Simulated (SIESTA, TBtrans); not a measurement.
# Transport through 13 atomic layers of InP(001), P-terminated, between Ag(100) leads (relaxed at zero bias, lead layers held), part 3 of 3

A study of how the conductance of 13 atomic layers of InP(001), P-terminated, between Ag(100) leads (relaxed at zero bias, lead layers held) changes with the level of theory. The current runs along the third cell vector; the first and last atoms are layers of the leads.

SIESTA 5.4.2 and TBtrans 5.4.2; PBE, numerical atomic orbitals (DZP), PseudoDojo norm-conserving files converted to PSML; other levels are named step by step (the session's first sound run).

So far, conductance (G₀): step 5 (T(E) at 0 V, case PBE, DZP, periodic) 0.00592. Also open channels of the lead: step 5 1.84.

### Step 6. Self-consistent junction, 0 V, case basis SZP

This step: PBE, numerical atomic orbitals (SZP), PseudoDojo norm-conserving files converted to PSML; periodic run of the junction (SIESTA 5.4.2).

Changed here: basis SZP. A smaller basis is cheaper as a rule and a larger one more complete; the conductance shows what that is worth. The electrode was run again at this level first.

The input, DEV.fdf:

```
SystemLabel DEV
NumberOfAtoms 39
NumberOfSpecies 3
%block ChemicalSpeciesLabel
  1 47 Ag
  2 15 P
  3 49 In
%endblock ChemicalSpeciesLabel
LatticeConstant 1.0 Ang
%block LatticeVectors
  4.150000 0.000000 0.000000
  0.000000 4.150000 0.000000
  0.000000 0.000000 46.159026
%endblock LatticeVectors
AtomicCoordinatesFormat Ang
%block AtomicCoordinatesAndAtomicSpecies
  0.000000 0.000000 1.037500 1
  2.075000 2.075000 1.037500 1
  2.075000 0.000000 3.112500 1
  0.000000 2.075000 3.112500 1
  0.000000 0.000000 5.187500 1
  2.075000 2.075000 5.187500 1
  2.075000 0.000000 7.262500 1
  0.000000 2.075000 7.262500 1
  0.000000 0.000000 9.309780 1
  2.075000 2.075000 9.301906 1
  2.075000 0.000000 11.283192 1
  0.000000 2.075000 11.522523 1
  0.000000 0.000000 12.976361 2
  2.075000 0.000000 14.535983 3
  2.075000 2.075000 16.023345 2
  0.000000 2.075000 17.517401 3
  0.000000 0.000000 19.020213 2
  2.075000 0.000000 20.532809 3
  2.075000 2.075000 22.042067 2
  -0.000000 2.075000 23.551150 3
  0.000000 0.000000 25.063851 2
  2.075000 0.000000 26.566655 3
  2.075000 2.075000 28.060661 2
  -0.000000 2.075000 29.548097 3
  0.000000 0.000000 31.108084 2
  2.075000 0.000000 32.561618 1
  0.000000 2.075000 32.800773 1
  0.000000 -0.000000 34.775267 1
  2.075000 2.075000 34.783373 1
  2.075000 0.000000 36.831763 1
  0.000000 2.075000 36.834764 1
  0.000000 0.000000 38.896526 1
  2.075000 2.075000 38.896526 1
  2.075000 0.000000 40.971526 1
  0.000000 2.075000 40.971526 1
  0.000000 0.000000 43.046526 1
  2.075000 2.075000 43.046526 1
  2.075000 0.000000 45.121526 1
  0.000000 2.075000 45.121526 1
%endblock AtomicCoordinatesAndAtomicSpecies
XC.Functional GGA
XC.Authors PBE
PAO.BasisSize SZP
PAO.EnergyShift 0.01 Ry
PAO.SplitNorm 0.15
Mesh.Cutoff 300 Ry
ElectronicTemperature 300 K
Spin non-polarized
MaxSCFIterations 200
SCF.MustConverge true
SCF.DM.Tolerance 0.0001
SCF.H.Tolerance 0.001 eV
SCF.Mixer.Method Pulay
SCF.Mixer.Weight 0.05
SCF.Mixer.History 10
WriteMullikenPop 1
%block kgrid.MonkhorstPack
  6 0 0 0.0
  0 6 0 0.0
  0 0 2 0.0
%endblock kgrid.MonkhorstPack
%block TS.Elecs
  Left
  Right
%endblock TS.Elecs
%block TS.Elec.Left
  HS ELEC.TSHS
  DM-init bulk
  chemical-potential Left
  semi-inf-direction -A3
  electrode-position 1
  bulk true
  Eta 0.0001 eV
  Out-of-core true
  tbt.Out-of-core false
%endblock TS.Elec.Left
%block TS.Elec.Right
  HS ELEC.TSHS
  DM-init bulk
  chemical-potential Right
  semi-inf-direction +A3
  electrode-position end -1
  bulk true
  Eta 0.0001 eV
  Out-of-core true
  tbt.Out-of-core false
%endblock TS.Elec.Right
%block TS.ChemPots
  Left
  Right
%endblock TS.ChemPots
%block TS.ChemPot.Left
  mu V/2
  contour.eq
    begin
      C-Left
      T-Left
    end
%endblock TS.ChemPot.Left
%block TS.Contour.C-Left
  part circle
  from -110.0 eV + V/2 to -10 kT + V/2
  points 40
  method g-legendre
%endblock TS.Contour.C-Left
%block TS.Contour.T-Left
  part tail
  from prev to inf
  points 10
  method g-fermi
%endblock TS.Contour.T-Left
%block TS.ChemPot.Right
  mu -V/2
  contour.eq
    begin
      C-Right
      T-Right
    end
%endblock TS.ChemPot.Right
%block TS.Contour.C-Right
  part circle
  from -110.0 eV - V/2 to -10 kT - V/2
  points 40
  method g-legendre
%endblock TS.Contour.C-Right
%block TS.Contour.T-Right
  part tail
  from prev to inf
  points 10
  method g-fermi
%endblock TS.Contour.T-Right
TS.Elecs.Neglect.Principal true
TS.Contours.Eq.Pole 2.5 eV
%block TS.Contours.nEq
  neq
%endblock TS.Contours.nEq
%block TS.Contour.nEq.neq
  part line
  from -|V|/2 - 5 kT to |V|/2 + 5 kT
  delta 0.02 eV
  method mid-rule
%endblock TS.Contour.nEq.neq
Diag.ParallelOverK true
SaveElectrostaticPotential true
DM.UseSaveDM true
SolutionMethod diagon
TS.HS.Save true
```

The run is started by

```sh
> OMP_NUM_THREADS=1 mpirun -n 4 siesta DEV.fdf > szp.scf0.out
```

Output:

```text
[...]
initatomlists: Number of atoms, orbitals, and projectors:     39   485   702
siesta: k-grid: Number of k-points = 46
Attempting to read DM from file... Failed...
InitMesh: MESH = 48 x 48 x 486 = 1119744
[...]
iscf     Eharris(eV)        E_KS(eV)     FreeEng(eV)     dDmax    Ef(eV) dHmax(eV)
[...]
scf:   26  -121800.463240  -121800.463240  -121800.479661  0.000065 -2.912437  0.002570
   scf:   27  -121800.463243  -121800.463242  -121800.479662  0.000071 -2.912585  0.002064
   scf:   28  -121800.463243  -121800.463242  -121800.479663  0.000037 -2.912670  0.001389
   scf:   29  -121800.463243  -121800.463243  -121800.479663  0.000035 -2.912747  0.000763
[...]
SCF Convergence by DM+H criterion
max |DM_out - DM_in|         :     0.0000353796
max |H_out - H_in|      (eV) :     0.0007629540
SCF cycle converged after 29 iterations
siesta:         Total = -121800.463243
siesta:         Fermi =      -2.912747
Job completed
```

Run time: 3.7 min. Hardware: 4 MPI ranks of Arm Neoverse V1, shared host; peak memory 1.4 GiB.

Numbers from this step:

| Quantity | Value |
| --- | --- |
| free energy | -121800.4797 eV |
| Fermi energy | -2.913 eV |
| orbitals | 485 |
| lead step | 0.008873 eV |

Counted from each run's Fermi level, the end layer's on-site energies lie 0.0089 eV from those of the bulk electrode, a small step on average. The largest force on an atom between the electrode layers is 0.41 eV/Å.

### Step 7. Transmission at zero bias, case basis SZP

This step: PBE, numerical atomic orbitals (SZP), PseudoDojo norm-conserving files converted to PSML; Hamiltonian of the periodic cell between leads' self-energies (TBtrans 5.4.2).

The input, TBT.fdf:

```
TS.Voltage 0 eV
TBT.HS DEV.TSHS
%block TBT.k
  12 0 0 0.0
  0 12 0 0.0
  0 0 1 0.0
%endblock TBT.k
%block TBT.Contour.line
  from -1.02 eV to 1.02 eV
  delta 0.04 eV
  method mid-rule
%endblock TBT.Contour.line
TBT.T.Bulk true
TBT.DOS.Gf true
TBT.T.Eig 0
TBT.Elecs.Eta 0.0001 eV
%include DEV.fdf
```

The run is started by

```sh
> OMP_NUM_THREADS=1 mpirun -n 4 tbtrans TBT.fdf > szp.tbt0.out
```

Output:

```text
[set-up: chosen lines alone; mixer, timer, moment and ruler lines and repeats of a warning are left out throughout]
                           *  WELCOME TO TBtrans  *
reinit: Reading from file TBT.fdf
reinit: System Label: DEV
tbt: Number of transport k-points = 74
tbt: Electronic temperature (reference)             =  300.0000 K
tbt: No applied bias
tbt:           >> Electrodes <<
tbt: >> Left
tbt:   Chemical shift                               =    0.000000 eV
tbt:   Electronic temperature                       =  300.000000 K
[...]
tbt:   Electronic temperature                       =  300.000000 K
tbt:   Electrode self-energy imaginary Eta          =  0.1000E-03 eV
ts:              >> TBtrans contour <<
 Left principal cell is perfect!
 Right principal cell is perfect!
Region (23): [A]-device
  [ 9 -- 31 ]
  [ 1 -- 8 ]
  [ 9 -- 14 ]
  [ 32 -- 39 ]
  [ 25 -- 31 ]
Region (5): [TRI] device region
tbt: [memory] sum of electrode and sparse: 8.904 MB
tbt: Estimated file size of DEV.TBT.nc: 7.034 MB
[...]
Currents (ensure entire Fermi function window):
Left -> Right, V [V] / I [A]:  0.00000     V /  0.00000     A
Left -> Right, V [V] / P [W]:  0.00000     V /  0.00000     W
```

Run time: 2.2 min. Hardware: 4 MPI ranks; peak memory 0.2 GiB.

This step gave:

```yaml
transmission_at_the_fermi_level: 0.004879
conductance: 0.005017 G₀
conductance_per_area: 2.26e12 S/m²
```

One spin. The transmission by energy, zero at the Fermi level:

```tsv
energy (eV)	transmission
-1.000	0.0612
-0.840	0.0442
-0.800	0.0347
-0.720	0.0391
-0.600	0.0171
-0.400	0.0215
-0.320	0.0330
-0.200	0.00701
0.000	0.00488
0.200	0.00468
0.400	0.00518
0.600	0.00752
0.800	0.0144
1.000	0.0375
```

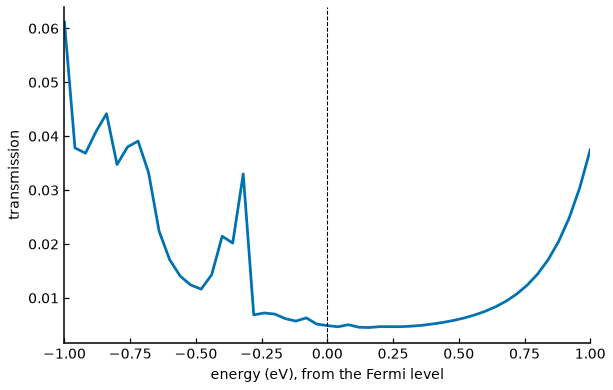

Transmission against energy.

The conductance is 0.00502 G0, 15 % under that of the case PBE, DZP, periodic. A single transverse k-point gives 57 % of T at the Fermi level, so the value hangs on the mesh. Per area that is a resistance of 0.443 Ω µm².

### Step 8. The ladder of levels

This step: transmission of one junction over levels of basis, functional and code, with cost (SIESTA post-processed).

The levels are set side by side. They share one geometry, unless a row names other leads, so they differ by the settings that each row names.

Times from shared hosts. Ladder, by row:

```tsv
level	program	T at E_F, sum over listed spins	conductance (G0)	r.m.s. of T(E) from the first row	core-minutes, all zero-bias steps
PBE, DZP, periodic	TBtrans	0.005765	0.005919	0	64.89
basis SZP	TBtrans	0.004879	0.005017	0.004209	24.23
```

1e-10 stands for smaller values and for energies where a level's lead has no channel. Table of transmission by energy, zero at the Fermi level:

```tsv
energy (eV)	PBE, DZP, periodic	basis SZP
-1.000	0.0521	0.0612
-0.840	0.0520	0.0442
-0.800	0.0349	0.0347
-0.600	0.0197	0.0171
-0.400	0.0262	0.0215
-0.320	0.0353	0.0330
-0.200	0.00845	0.00701
0.000	0.00577	0.00488
0.200	0.00562	0.00468
0.400	0.00633	0.00518
0.600	0.00952	0.00752
0.800	0.0193	0.0144
1.000	0.0517	0.0375
```

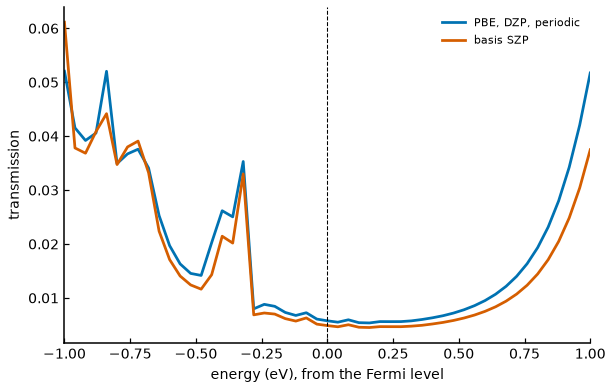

Transmission against energy.

### Step 9. Summary of results

```
conductance, PBE, DZP, periodic                                                      : 0.00592 G₀
conductance, basis SZP                                                               : 0.00502 G₀
largest force component left on a free atom in the relaxation shown, at its settings : 0.0831 eV/Å
```

**Reading.** The conductance is 0.00592 G0 by PBE, DZP, periodic and spans 0.00502 (basis SZP) to 0.00592 G0 (PBE, DZP, periodic) over the 2 levels of the ladder counted here; side tests aren't counted. So the choice matters moderately. In the case PBE, DZP, periodic the junction passes 0.32 % of what the lead's channels allow. Among rungs that give a conductance the cost spans 24 to 65 core-minutes on shared hosts, where costs within about 30 % count as alike and the number of cycles enters too; no other level comes within 10 % of the conductance by PBE, DZP, periodic. In the case basis SZP T(E) doesn't run one way near the Fermi level; it lies from 0.0047 to 0.0063 within 0.08 eV. The transverse mesh and the energy step were not refined, so the conductance is not shown to be converged. The barrier is strained to the lead's lattice, with one termination and registry; semilocal functionals give it too small a gap. Of the session's 8 records, 1 is not shown: repeated electrode runs and relaxations, cycles of the same form as earlier ones, some side tests of settings, or summaries that rest on unsound runs.

[Logs are printed without paths, hosts, clocks, repeated set-up lines and the standing remarks that a program may print on its own settings, such as how far it seeks lower states.]

[Hosts, paths, dates, database ids (printed as entryN), source tags and the programs' standing remarks are cut or masked in the printed files.]

[The hand estimate by Mott's formula is printed only where it lies within 25 % of the full integral.]
